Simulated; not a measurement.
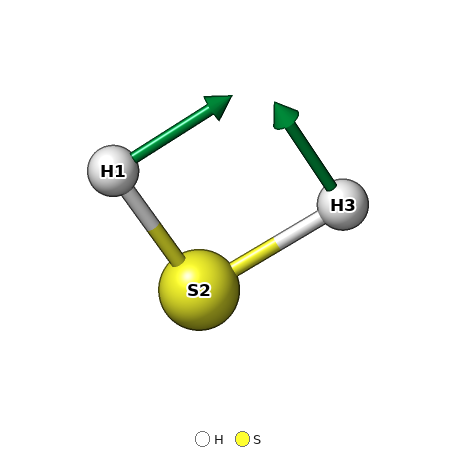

The arrows show one normal mode. Harmonic vibrations computed with RKS PBE0-D4/def2-TZVP at a stationary point of the same level.

### Describe the motion.

Mostly H–S–H bending.

### Estimate its harmonic wavenumber.

1209 cm⁻¹; it is mode 1 of 3 counted from the lowest.

Timing: the PBE0-D4/def2-TZVP vibrational analysis behind this (3 atoms in its input) took 1.8 s of wall time on 4 threads of Intel Xeon at 2.5 GHz. The host was shared, so the time is rough. The program was a development build.
